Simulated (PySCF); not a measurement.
# C₂H₆Cd: NMR shieldings

Wanted: NMR shieldings for C₂H₆Cd (`[CH3][Cd][CH3]`).

Programs: PySCF 2.14.0, with routines of our own; each step states its level. All values are computed. Atoms count from 0.

## (1) The starting structure

9 atoms, charge 0, multiplicity 1; geometry from: GFN2-xTB.

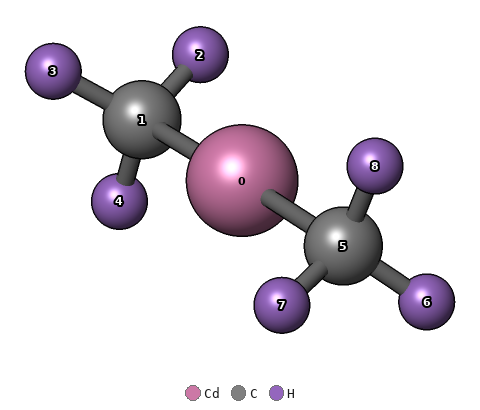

The starting geometry (cadmium pink, carbon grey, hydrogen purple); sticks join atoms by distance alone.

## (2) NMR shieldings: PBE0/pcJ-1 Cd:dyall-v2z, spin–orbit

Job settings and geometry (Å):

```
{"job": {"xc": "PBE0", "basis": {"default": "pcJ-1", "Cd": "dyall-v2z"}, "rel": "so", "kind": "hnmr"}, "charge": 0, "multiplicity": 1}
Cd     0.023200     0.017930    -0.000130
C     -0.002360    -0.014380     2.212610
H     -0.437990     0.901740     2.612850
H      1.005340    -0.110050     2.617750
H     -0.592860    -0.855480     2.579140
C      0.005080     0.016700    -2.212450
H     -1.018280     0.015820    -2.589900
H      0.508130    -0.867490    -2.605390
H      0.509740     0.895220    -2.614470
```

With the program's defaults for keys left out, this is: PBE0/pcJ-1 Cd:dyall-v2z GIAO NMR shielding, X2C with spin-orbit coupling, screened-nuclear two-electron part, Gaussian nuclei, gas phase.

The run is started by

```console
OMP_NUM_THREADS=1 python heavy_run.py task.json out
```

The driver reads the jobs from task.json and runs them one after another.

The program printed:

```text
spin-free SCF
coarse grid: 33400 points
cycle   1  E = -5673.3318156065  dE = -3.277e-01  |g| = 5.765e-01  |ddm| = 2.325e+00
cycle   2  E = -5673.2828622905  dE =  4.895e-02  |g| = 7.681e-01  |ddm| = 1.079e+00
cycle   3  E = -5673.4024866702  dE = -1.196e-01  |g| = 6.915e-02  |ddm| = 5.903e-01
cycle   4  E = -5673.4025340523  dE = -4.738e-05  |g| = 3.873e-02  |ddm| = 4.533e-02
cycle   5  E = -5673.4027820328  dE = -2.480e-04  |g| = 4.215e-03  |ddm| = 2.363e-02
cycle   6  E = -5673.4027845547  dE = -2.522e-06  |g| = 5.040e-04  |ddm| = 4.631e-03
final grid: 69056 points
cycle   7  E = -5673.4026573343  dE = -1.437e-06  |g| = 1.967e-03  |ddm| = 8.456e-04
cycle   8  E = -5673.4026573074  dE =  2.697e-08  |g| = 8.915e-04  |ddm| = 8.525e-04
cycle   9  E = -5673.4026573498  dE = -4.237e-08  |g| = 6.739e-04  |ddm| = 7.525e-04
cycle  10  E = -5673.4026573911  dE = -4.135e-08  |g| = 3.370e-05  |ddm| = 2.936e-04
cycle  11  E = -5673.4026573914  dE = -2.501e-10  |g| = 6.548e-06  |ddm| = 2.538e-05
converged SCF energy = -5673.4026573914
two-component SCF
cycle   1  E = -5672.9014233819  dE = -5.673e+03  |FDS-SDF| = 8.111e+01
cycle   2  E = -5674.0369374171  dE = -1.136e+00  |FDS-SDF| = 2.831e-01
cycle   3  E = -5674.0373193695  dE = -3.820e-04  |FDS-SDF| = 9.240e-03
cycle   4  E = -5674.0373225182  dE = -3.149e-06  |FDS-SDF| = 5.965e-03
cycle   5  E = -5674.0373240406  dE = -1.522e-06  |FDS-SDF| = 1.720e-03
cycle   6  E = -5674.0373243076  dE = -2.669e-07  |FDS-SDF| = 3.396e-04
cycle   7  E = -5674.0373243268  dE = -1.920e-08  |FDS-SDF| = 5.356e-05
converged, E = -5674.0373243268

Field gradients (au) and densities at the nuclei (bohr^-3)
atom        Vxx        Vyy        Vzz        centre      nuclear mean
  0 Cd     2.6762     2.6768    -5.3530     157233.517     153492.002
  1 C     -0.0014    -0.0030     0.0044        125.721        125.719
  2 H     -0.1507    -0.1632     0.3139          0.472          0.472
  3 H     -0.1509    -0.1634     0.3143          0.472          0.472
  4 H     -0.1503    -0.1626     0.3129          0.472          0.472
  5 C     -0.0014    -0.0029     0.0044        125.721        125.719
  6 H     -0.1506    -0.1629     0.3135          0.472          0.472
  7 H     -0.1507    -0.1631     0.3139          0.472          0.472
  8 H     -0.1511    -0.1637     0.3148          0.473          0.473
without picture change
  0 Cd                          -5.9530                    326689.007

Core orbital energies (eV)
atom   shell        mean    spread
  0 Cd 1s       -26569.734   0.000
  0 Cd 2s        -3967.509   0.000
  0 Cd 3s         -749.704   0.000
  0 Cd 4s         -112.312   0.000
  0 Cd 2p1/2     -3690.466   0.000
  0 Cd 2p3/2     -3498.417   0.036
  0 Cd 3p1/2      -638.475   0.000
  0 Cd 3p3/2      -603.768   0.124
  0 Cd 4p1/2       -76.122   0.000
  0 Cd 4p3/2       -70.203   0.137
  0 Cd 3d3/2      -407.510   0.128
  0 Cd 3d5/2      -400.571   0.166
  0 Cd 4d3/2       -14.987   0.247
  0 Cd 4d5/2       -14.200   0.231

Shielding tensors (ppm)
atom      isotropic    diamagn.    paramagn.     s11        s22        s33       span
  0 Cd     4063.69     4497.81     -434.13    3230.76    3230.97    5729.33    2498.57
  1 C       185.71      245.11      -59.40     176.05     176.22     204.87      28.83
  2 H        31.71       28.86        2.85      25.72      29.08      40.33      14.61
  3 H        31.71       28.85        2.87      25.73      29.07      40.35      14.62
  4 H        31.70       28.88        2.82      25.71      29.10      40.29      14.58
  5 C       185.78      245.11      -59.33     176.12     176.27     204.94      28.82
  6 H        31.71       28.88        2.83      25.72      29.10      40.31      14.59
  7 H        31.71       28.87        2.85      25.72      29.09      40.33      14.61
  8 H        31.72       28.84        2.88      25.73      29.06      40.37      14.64
```

It took 1.8 min on 1 thread of Arm Neoverse V1, shared host; peak memory 1.3 GiB.

In short:

```csv
quantity,value
energy from spin-orbit coupling,-0.6347 Eh
```

## (3) NMR shieldings: PBE0/pcJ-1 Cd:dyall-v2z, spin–orbit

The job, as its differences from that of step 2:

```diff
@@ -1,2 +1,2 @@
-{"job": {"xc": "PBE0", "basis": {"default": "pcJ-1", "Cd": "dyall-v2z"}, "rel": "so", "kind": "hnmr"}, "charge": 0, "multiplicity": 1}
+{"job": {"xc": "PBE0", "basis": {"default": "pcJ-1", "Cd": "dyall-v2z"}, "rel": "so", "snso": false, "kind": "hnmr"}, "charge": 0, "multiplicity": 1}
 Cd     0.023200     0.017930    -0.000130
```

Method: PBE0/pcJ-1 Cd:dyall-v2z GIAO NMR shielding, X2C with spin-orbit coupling, one-electron part alone, Gaussian nuclei, gas phase.

The program printed:

```text
spin-free SCF
coarse grid: 33400 points
cycle   1  E = -5673.3318156065  dE = -3.277e-01  |g| = 5.765e-01  |ddm| = 2.325e+00
cycle   2  E = -5673.2828622905  dE =  4.895e-02  |g| = 7.681e-01  |ddm| = 1.079e+00
cycle   3  E = -5673.4024866702  dE = -1.196e-01  |g| = 6.915e-02  |ddm| = 5.903e-01
cycle   4  E = -5673.4025340523  dE = -4.738e-05  |g| = 3.873e-02  |ddm| = 4.533e-02
cycle   5  E = -5673.4027820328  dE = -2.480e-04  |g| = 4.215e-03  |ddm| = 2.363e-02
cycle   6  E = -5673.4027845547  dE = -2.522e-06  |g| = 5.040e-04  |ddm| = 4.631e-03
final grid: 69056 points
cycle   7  E = -5673.4026573343  dE = -1.437e-06  |g| = 1.967e-03  |ddm| = 8.456e-04
cycle   8  E = -5673.4026573074  dE =  2.697e-08  |g| = 8.915e-04  |ddm| = 8.525e-04
cycle   9  E = -5673.4026573498  dE = -4.237e-08  |g| = 6.739e-04  |ddm| = 7.525e-04
cycle  10  E = -5673.4026573911  dE = -4.135e-08  |g| = 3.370e-05  |ddm| = 2.936e-04
cycle  11  E = -5673.4026573914  dE = -2.501e-10  |g| = 6.548e-06  |ddm| = 2.538e-05
converged SCF energy = -5673.4026573914
two-component SCF
cycle   1  E = -5672.8553019927  dE = -5.673e+03  |FDS-SDF| = 8.455e+01
cycle   2  E = -5674.0980710250  dE = -1.243e+00  |FDS-SDF| = 2.967e-01
cycle   3  E = -5674.0985126427  dE = -4.416e-04  |FDS-SDF| = 1.018e-02
cycle   4  E = -5674.0985165565  dE = -3.914e-06  |FDS-SDF| = 6.602e-03
cycle   5  E = -5674.0985184022  dE = -1.846e-06  |FDS-SDF| = 1.910e-03
cycle   6  E = -5674.0985187271  dE = -3.249e-07  |FDS-SDF| = 3.808e-04
cycle   7  E = -5674.0985187502  dE = -2.316e-08  |FDS-SDF| = 5.965e-05
converged, E = -5674.0985187502

Field gradients (au) and densities at the nuclei (bohr^-3)
atom        Vxx        Vyy        Vzz        centre      nuclear mean
  0 Cd     2.6767     2.6773    -5.3540     157236.512     153495.006
  1 C     -0.0014    -0.0030     0.0044        125.721        125.719
  2 H     -0.1507    -0.1632     0.3139          0.472          0.472
  3 H     -0.1509    -0.1634     0.3143          0.472          0.472
  4 H     -0.1503    -0.1626     0.3129          0.472          0.472
  5 C     -0.0015    -0.0030     0.0044        125.721        125.719
  6 H     -0.1506    -0.1629     0.3135          0.472          0.472
  7 H     -0.1507    -0.1631     0.3139          0.472          0.472
  8 H     -0.1511    -0.1637     0.3148          0.473          0.473
without picture change
  0 Cd                          -5.9536                    326688.171

Core orbital energies (eV)
atom   shell        mean    spread
  0 Cd 1s       -26569.631   0.000
  0 Cd 2s        -3967.483   0.000
  0 Cd 3s         -749.699   0.000
  0 Cd 4s         -112.313   0.000
  0 Cd 2p1/2     -3696.346   0.000
  0 Cd 2p3/2     -3495.752   0.036
  0 Cd 3p1/2      -639.532   0.000
  0 Cd 3p3/2      -603.288   0.124
  0 Cd 4p1/2       -76.308   0.000
  0 Cd 4p3/2       -70.121   0.138
  0 Cd 3d3/2      -408.615   0.128
  0 Cd 3d5/2      -399.847   0.167
  0 Cd 4d3/2       -15.092   0.218
  0 Cd 4d5/2       -14.136   0.257

Shielding tensors (ppm)
atom      isotropic    diamagn.    paramagn.     s11        s22        s33       span
  0 Cd     4057.40     4498.31     -440.91    3220.44    3220.65    5731.12    2510.68
  1 C       185.51      245.11      -59.60     175.75     175.92     204.87      29.12
  2 H        31.71       28.85        2.86      25.72      29.09      40.31      14.59
  3 H        31.71       28.84        2.87      25.72      29.08      40.33      14.61
  4 H        31.70       28.87        2.83      25.71      29.11      40.28      14.57
  5 C       185.58      245.10      -59.52     175.82     175.97     204.94      29.12
  6 H        31.71       28.88        2.83      25.72      29.12      40.30      14.58
  7 H        31.71       28.86        2.85      25.72      29.11      40.31      14.59
  8 H        31.72       28.84        2.88      25.73      29.08      40.35      14.62
```

It took 1.8 min on 1 thread of Arm Neoverse V1, shared host; peak memory 1.3 GiB.

In short:

```csv
quantity,value
energy from spin-orbit coupling,-0.6959 Eh
```

## (4) NMR shieldings: PBE0/pcJ-1 Cd:dyall-v2z, spin-free

The job, as its differences from that of step 3:

```diff
@@ -1,2 +1,2 @@
-{"job": {"xc": "PBE0", "basis": {"default": "pcJ-1", "Cd": "dyall-v2z"}, "rel": "so", "snso": false, "kind": "hnmr"}, "charge": 0, "multiplicity": 1}
+{"job": {"xc": "PBE0", "basis": {"default": "pcJ-1", "Cd": "dyall-v2z"}, "rel": "sf", "kind": "hnmr"}, "charge": 0, "multiplicity": 1}
 Cd     0.023200     0.017930    -0.000130
```

Level: PBE0/pcJ-1 Cd:dyall-v2z GIAO NMR shielding, spin-free X2C, Gaussian nuclei, gas phase.

The program printed:

```text
spin-free SCF
coarse grid: 33400 points
cycle   1  E = -5673.3318156065  dE = -3.277e-01  |g| = 5.765e-01  |ddm| = 2.325e+00
cycle   2  E = -5673.2828622905  dE =  4.895e-02  |g| = 7.681e-01  |ddm| = 1.079e+00
cycle   3  E = -5673.4024866702  dE = -1.196e-01  |g| = 6.915e-02  |ddm| = 5.903e-01
cycle   4  E = -5673.4025340523  dE = -4.738e-05  |g| = 3.873e-02  |ddm| = 4.533e-02
cycle   5  E = -5673.4027820328  dE = -2.480e-04  |g| = 4.215e-03  |ddm| = 2.363e-02
cycle   6  E = -5673.4027845547  dE = -2.522e-06  |g| = 5.040e-04  |ddm| = 4.631e-03
final grid: 69056 points
cycle   7  E = -5673.4026573343  dE = -1.437e-06  |g| = 1.967e-03  |ddm| = 8.456e-04
cycle   8  E = -5673.4026573074  dE =  2.697e-08  |g| = 8.915e-04  |ddm| = 8.525e-04
cycle   9  E = -5673.4026573498  dE = -4.237e-08  |g| = 6.739e-04  |ddm| = 7.525e-04
cycle  10  E = -5673.4026573911  dE = -4.135e-08  |g| = 3.370e-05  |ddm| = 2.936e-04
cycle  11  E = -5673.4026573914  dE = -2.501e-10  |g| = 6.548e-06  |ddm| = 2.538e-05
converged SCF energy = -5673.4026573914
check of the scalar solution
cycle   1  E = -5673.4026573914  dE = -5.673e+03  |FDS-SDF| = 6.548e-06
cycle   2  E = -5673.4026573913  dE =  6.094e-11  |FDS-SDF| = 9.488e-06
converged, E = -5673.4026573913

Field gradients (au) and densities at the nuclei (bohr^-3)
atom        Vxx        Vyy        Vzz        centre      nuclear mean
  0 Cd     2.6690     2.6695    -5.3385     157170.056     153428.456
  1 C     -0.0012    -0.0027     0.0039        125.721        125.718
  2 H     -0.1507    -0.1632     0.3139          0.472          0.472
  3 H     -0.1509    -0.1634     0.3143          0.472          0.472
  4 H     -0.1503    -0.1626     0.3129          0.472          0.472
  5 C     -0.0012    -0.0027     0.0039        125.721        125.718
  6 H     -0.1506    -0.1629     0.3135          0.472          0.472
  7 H     -0.1507    -0.1632     0.3139          0.472          0.472
  8 H     -0.1511    -0.1637     0.3149          0.473          0.473
without picture change
  0 Cd                          -5.9429                    326697.707

Core orbital energies (eV)
atom   shell        mean    spread
  0 Cd 1s       -26570.764   0.000
  0 Cd 2s        -3967.730   0.000
  0 Cd 3s         -749.759   0.000
  0 Cd 4s         -112.319   0.000
  0 Cd 2p        -3560.321   0.052
  0 Cd 3p         -614.976   0.185
  0 Cd 4p          -72.104   0.200
  0 Cd 3d         -403.365   0.184
  0 Cd 4d          -14.511   0.549

Shielding tensors (ppm)
atom      isotropic    diamagn.    paramagn.     s11        s22        s33       span
  0 Cd     3314.89     4857.23    -1542.33    2504.17    2504.37    4936.14    2431.96
  1 C       192.21      245.99      -53.78     186.34     186.51     203.79      17.45
  2 H        31.75       28.86        2.89      25.89      28.75      40.62      14.74
  3 H        31.76       28.85        2.91      25.89      28.73      40.64      14.75
  4 H        31.74       28.88        2.86      25.87      28.77      40.58      14.71
  5 C       192.28      245.99      -53.71     186.41     186.56     203.86      17.45
  6 H        31.75       28.89        2.86      25.88      28.78      40.60      14.72
  7 H        31.75       28.87        2.88      25.88      28.76      40.62      14.74
  8 H        31.76       28.85        2.92      25.90      28.72      40.67      14.77
```

Run time: 33 s. Hardware: 1 thread of Arm Neoverse V1, shared host; peak memory 1.1 GiB.

(Part 1 of 2 ends here.)
